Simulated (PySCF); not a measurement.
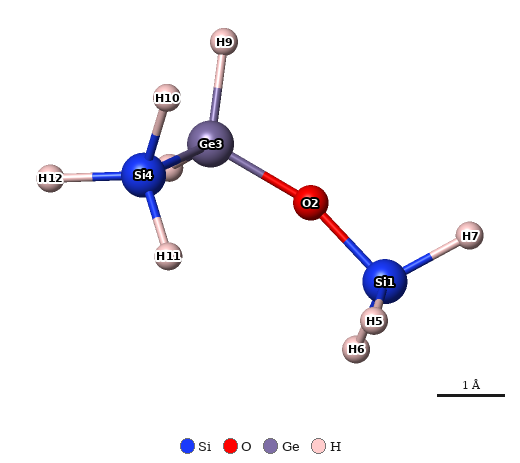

Figure 1. The input geometry (ball-and-stick view, seen at a tilt; atoms are numbered from 1 in the order of the input). Sticks mark near contacts. Bond lengths as drawn: Ge–H 1.53 to 1.55 Å, Ge–O 1.74 Å, Ge–Si 2.32 Å, H–Si 1.41 to 1.50 Å and O–Si 1.63 Å.

# NMR shielding calculation, with input and output: GeSi$_{2}$H$_{8}$O

- system: GeSi$_{2}$H$_{8}$O, SMILES [SiH3][O][GeH2][SiH3]
- method: GIAO PBE0/pcSseg-1 NMR shielding, non-relativistic, gas phase (PySCF 2.14.0)

The geometry comes from this level: GFN2-xTB, MD frame at 625 fs, 200 K. It belongs to a series of runs on one base structure; here: MD frame at 625 fs, 200 K. Figures and captions count atoms from 1; the log counts them from 0 in places.

## Log
```
coarse grid: 45200 points
cycle   1  E = -2735.0485844269  dE = -5.416e-01  |g| = 1.167e+00  |ddm| = 3.192e+00
cycle   2  E = -2734.6767831639  dE =  3.718e-01  |g| = 1.778e+00  |ddm| = 1.975e+00
cycle   3  E = -2735.1849248226  dE = -5.081e-01  |g| = 3.090e-01  |ddm| = 1.617e+00
cycle   4  E = -2735.2008638789  dE = -1.594e-02  |g| = 7.836e-02  |ddm| = 2.494e-01
cycle   5  E = -2735.2013985866  dE = -5.347e-04  |g| = 1.126e-02  |ddm| = 5.286e-02
cycle   6  E = -2735.2014200759  dE = -2.149e-05  |g| = 2.322e-03  |ddm| = 1.307e-02
cycle   7  E = -2735.2014212714  dE = -1.196e-06  |g| = 1.981e-04  |ddm| = 2.763e-03
final grid: 91080 points
cycle   8  E = -2735.2014269566  dE = -3.110e-08  |g| = 1.739e-04  |ddm| = 1.237e-03
cycle   9  E = -2735.2014269516  dE =  4.964e-09  |g| = 2.456e-04  |ddm| = 3.128e-04
cycle  10  E = -2735.2014269624  dE = -1.076e-08  |g| = 3.828e-05  |ddm| = 1.842e-04
cycle  11  E = -2735.2014269626  dE = -2.688e-10  |g| = 3.304e-06  |ddm| = 3.746e-05
```

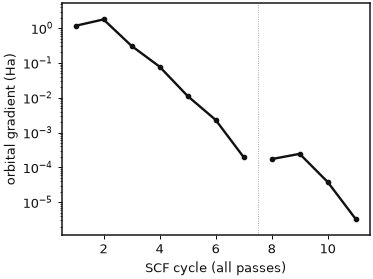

Figure 2. Convergence of the self-consistent field: orbital gradient against the SCF cycle. The dotted line marks the change from a coarse to the final integration grid. The first 7 cycles use a coarse grid, the final grid takes over at cycle 8, and the field converges after 11 cycles in all.

```
converged SCF energy = -2735.2014269626

GIAO shielding tensors (ppm)
atom      isotropic    diamagn.    paramagn.     s11        s22        s33       span
  0 Si     387.221     880.649    -493.428    346.776    351.607    463.281    116.506
  1 O      358.733     406.184     -47.451    218.399    422.505    435.295    216.896
  2 Ge    1387.954    2757.335   -1369.381   1225.396   1278.140   1660.326    434.930
  3 Si     465.894     880.438    -414.544    437.158    466.762    493.762     56.604
  4 H       26.316      31.070      -4.755     22.604     25.508     30.835      8.231
  5 H       26.219      29.618      -3.399     22.563     24.490     31.605      9.042
  6 H       26.397      29.040      -2.643     22.559     24.504     32.128      9.569
  7 H       25.857      28.582      -2.724     19.207     22.079     36.286     17.079
  8 H       25.721      28.055      -2.334     19.950     21.330     35.883     15.933
  9 H       27.605      28.235      -0.630     23.937     25.637     33.242      9.304
 10 H       27.809      29.039      -1.230     24.097     26.179     33.150      9.052
 11 H       29.064      29.276      -0.212     25.243     26.455     35.495     10.252
```

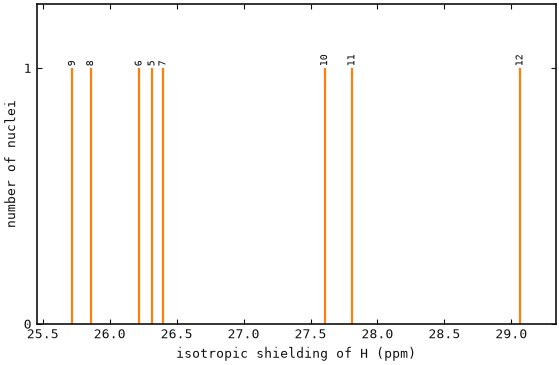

Figure 3. Isotropic shieldings of the hydrogen nuclei in this fixed geometry, labelled by atom number; shielding grows to the right, so chemical shift grows to the left. The least shielded is H9 (25.7 ppm), the most shielded H12 (29.1 ppm).

The run was set up as follows.

## The input
```
{"job": {"kind": "nmr", "xc": "PBE0", "basis": "pcSseg-1", "pop": false}, "charge": 0, "multiplicity": 1}
Si    -2.397600     0.349300     0.917900
O     -1.113600    -0.613800     1.209100
Ge     0.302400    -1.612900     1.009500
Si     1.734700    -0.339200    -0.298300
H     -1.921600     1.508400     0.133700
H     -3.242500    -0.461800     0.023600
H     -2.866200     0.716500     2.247400
H     -0.247100    -2.978200     0.586000
H      1.005900    -1.938000     2.352200
H      2.666100     0.326200     0.674700
H      1.197500     0.736700    -1.156700
H      2.477200    -1.187300    -1.144600
```

The first line tells a small driver script what to run in PySCF; the rest is the geometry in Å.

Launch command:
```bash
OMP_NUM_THREADS=1 python <driver script> task.json out
```

## Results in brief

```tsv
quantity	value
outcome	converged
total energy	−2735.201427 hartree
HOMO	−7.82 eV
LUMO	−0.57 eV
dipole moment	0.42 D
isotropic shielding, Si	387.2 to 465.9 ppm
isotropic shielding, O	358.7 ppm
isotropic shielding, Ge	1388.0 ppm
isotropic shielding, H	25.7 to 29.1 ppm
hardware	1 CPU thread, shared host
wall time	28 s
peak memory	0.84 GiB
```

## Notes

Spin–orbit coupling is left out, which matters for the heavy atoms.

Hardware: one thread of AMD EPYC. The machine was shared with other jobs.
